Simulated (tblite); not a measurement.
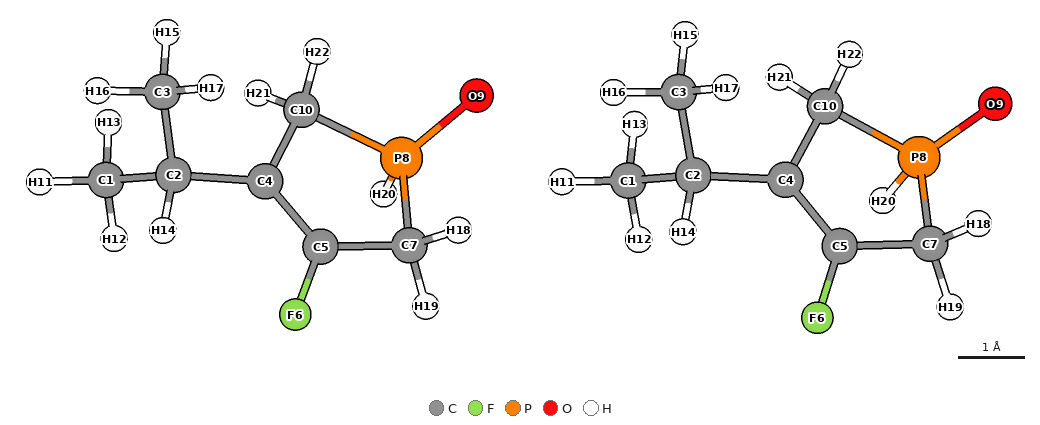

Two geometries of C$_{7}$H$_{12}$FOP, drawn at one scale. One is the start of a relaxation, the other its converged end. Style: ball-and-stick. Shown at a tilt.

Method: GFN2-xTB geometry optimisation, gas phase in tblite 0.8.0. 

Question: Which one is relaxed?

Answer: The right one is the relaxed one. After 79 geometry steps the energy has fallen by 6.99 kcal/mol. O9 moves most after the best rigid fit: 0.49 Å. Largest moves by element: O 0.49 Å, H 0.38 Å, C 0.15 Å, F 0.10 Å, P 0.04 Å. Near-neighbour distances that change, for instance: P8–O9 1.508 → 1.461 Å, C1–H11 1.106 → 1.087 Å, C1–C2 1.515 → 1.531 Å, C7–P8 1.822 → 1.838 Å. Among the angles between lasting bonds that change: C7–P8–O9 110.1° → 118.6°, C7–P8–H20 109.5° → 103.5°, O9–P8–H20 119.6° → 114.7°.

Run time: the GFN2-xTB geometry optimisation behind this (22 atoms in its input) needed 0.63 s of wall time on one thread of Arm Neoverse V2, with a peak memory of 0.18 GiB. The host was shared with other jobs, which can slow a run.
